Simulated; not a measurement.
**FH4PSi: interaction energy of a dimer with the counterpoise correction**

How strongly do two molecules of FH4PSi bind, and how much of that is basis error? The task is the interaction energy of a dimer with the counterpoise correction, for FH4PSi. SMILES: F[SiH2]P.

Computed with an electronic-structure code through its Python package. Level of theory: PBE0+D3(BJ)/def2-SVP.

### 1 Starting point

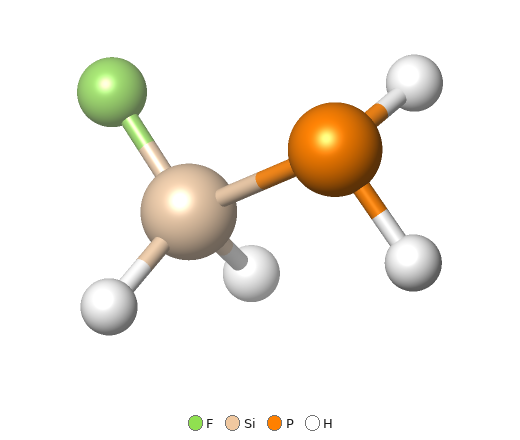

The starting structure, viewed from a chosen angle; fluorine green, silicon light orange, phosphorus orange, hydrogen white.

No structure file is read: the coordinates are typed or built in the script.

### 2 The script

Contents of dimer.py:

```python
"""Binding of a FH4PSi dimer at a trial geometry."""

import dft

FIRST = [
    ("F", (-2.0427, -0.0192, 0.2707)),
    ("Si", (-0.6786, -0.2132, -0.4517)),
    ("P", (0.8716, -0.2389, 1.0857)),
    ("H", (-0.6101, -1.4911, -1.1843)),
    ("H", (-0.3961, 0.9007, -1.4034)),
    ("H", (0.8225, 1.1419, 1.45)),
    ("H", (2.0331, -0.0803, 0.2329)),
]
SECOND = [
    ("F", (-0.14, 3.3778, 3.5164)),
    ("Si", (-1.1856, 3.3048, 2.3668)),
    ("P", (-2.5576, 1.6737, 2.8405)),
    ("H", (-1.978, 4.5431, 2.2516)),
    ("H", (-0.5393, 3.0252, 1.0513)),
    ("H", (-1.6635, 0.5817, 2.6168)),
    ("H", (-3.2042, 1.5449, 1.5495)),
]

def energy(atoms, ghosts=()):
    molecule = dft.Crystal.molecule()
    for symbol, xyz in atoms:
        molecule = molecule.atom(symbol, xyz)
    calc = (
        molecule.calculation()
        .basis(gaussian="def2-SVP")
        .functional("pbe0", dispersion="d3bj")
    )
    deck = calc.input()
    if ghosts:
        deck = deck.set(dft.key.basis.gaussian.ghost_atoms, [{"symbol": s, "position_ang": list(xyz)} for s, xyz in ghosts])
    return dft.Session.from_dict(deck).plan().execute().report["free_energy_ev"]

# monomers in their own basis and in the basis of the dimer
both = energy(FIRST + SECOND)
alone = energy(FIRST) + energy(SECOND)
ghosted = energy(FIRST, SECOND) + energy(SECOND, FIRST)
print(f"dimer {both:.6f} eV")
print(f"interaction, uncorrected   {(both - alone):8.3f} eV")
print(f"interaction, counterpoise  {(both - ghosted):8.3f} eV")
print(f"basis-set superposition    {(alone - ghosted):8.3f} eV")
```

### 3 The run

Run with:

```
$ python dimer.py
```

The log of the run:

```text
dimer -39865.253454 eV
interaction, uncorrected     -0.102 eV
interaction, counterpoise    -0.004 eV
basis-set superposition       0.098 eV
```

Run time: 17 s. Hardware: 1 thread of Arm Neoverse V2, shared host; peak memory 0.4 GiB.

### 4 The runs side by side

The 5 runs, in the order started:

```csv
run,system,ghost atoms,energy (eV),SCF cycles,CPU time (s)
1,F2H8P2Si2,not set,-39865.2535,16,6.1
2,FH4PSi,not set,-19932.5758,16,1.4
3,FH4PSi,not set,-19932.5757,16,1.4
4,FH4PSi,a list of 7,-19932.6482,15,3.9
5,FH4PSi,a list of 7,-19932.6011,15,3.6
```

Totals carry meaning only in balanced differences at one level of theory.

### 5 Summary of results

```
                        quantity      value
 interaction energy, uncorrected  -0.102 eV
interaction energy, counterpoise  -0.004 eV
                   runs compared          5
```

**Reading.** The counterpoise correction takes away 96 % of the apparent binding. Uncorrected it is -0.102 eV, with the counterpoise correction -0.004 eV; the difference, 0.10 eV, is the superposition error. The dimer is a generated trial pose of unrelaxed monomers, not a minimum, so the figure is no binding energy, and the basis set is small.
